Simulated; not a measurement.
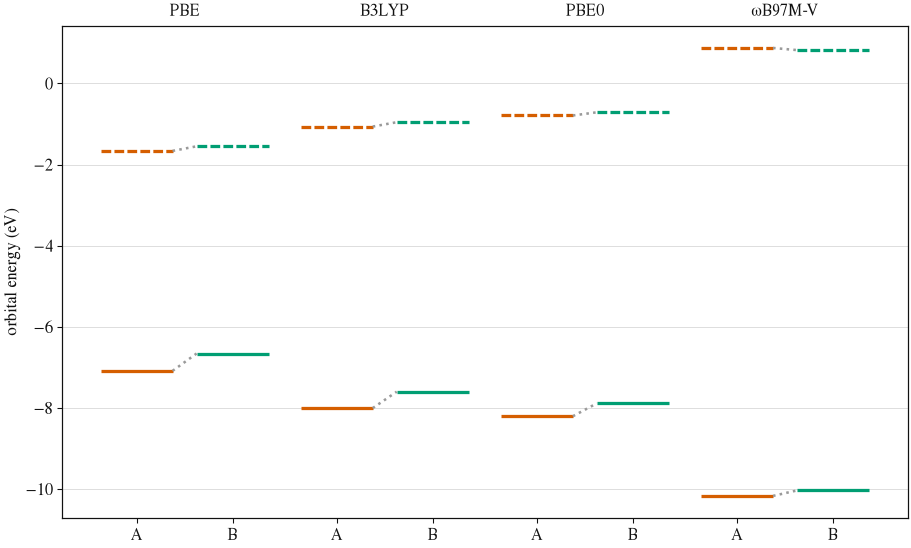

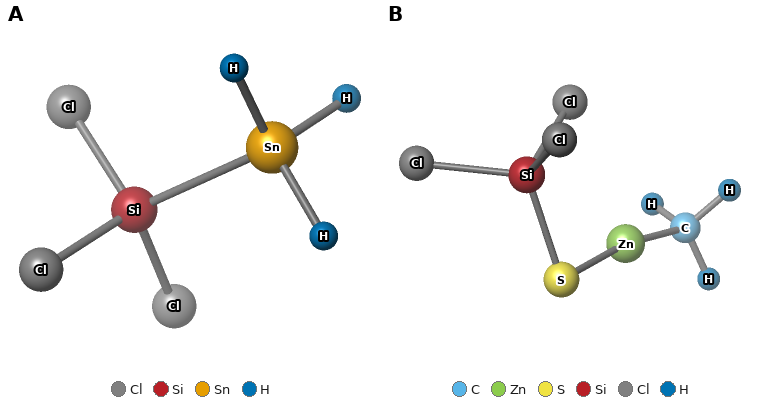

One change: A, SnSiH₃Cl₃ (SMILES Cl[Si](Cl)(Cl)[SnH3]), becomes B, CH₃Cl₃SSiZn (SMILES [CH3][Zn][S][Si](Cl)(Cl)Cl). SnH₃ on Si is replaced by CH₃SZn (bound through S). HOMO (solid) and LUMO (dashed) computed in def2-TZVPP at PBE0-D4/def2-TZVP geometries, both minima by their frequencies, gas phase. Empty levels above zero depend strongly on the basis.

Question: What does the change do to HOMO and LUMO?

Answer: PBE: the HOMO rises by 0.43 eV, the LUMO rises by 0.11 eV, and the separation goes from 5.42 to 5.11 eV. B3LYP: the HOMO rises by 0.40 eV, the LUMO rises by 0.11 eV, and the separation goes from 6.94 to 6.64 eV. PBE0: the HOMO rises by 0.32 eV, the LUMO rises by 0.08 eV, and the separation goes from 7.42 to 7.18 eV. ωB97M-V: the HOMO rises by 0.13 eV, the LUMO falls by 0.05 eV, and the separation goes from 11.05 to 10.86 eV.

Question: Do the functionals agree on the effect?

Answer: Not on every direction; the HOMO shift lies between 0.13 and 0.43 eV and the LUMO shift between −0.05 and 0.11 eV, while the separations themselves differ by up to 5.7 eV between functionals.

Note: core potentials past krypton; spin-orbit coupling is left out, and with Sn it can shift these values; one conformer of each flexible molecule.
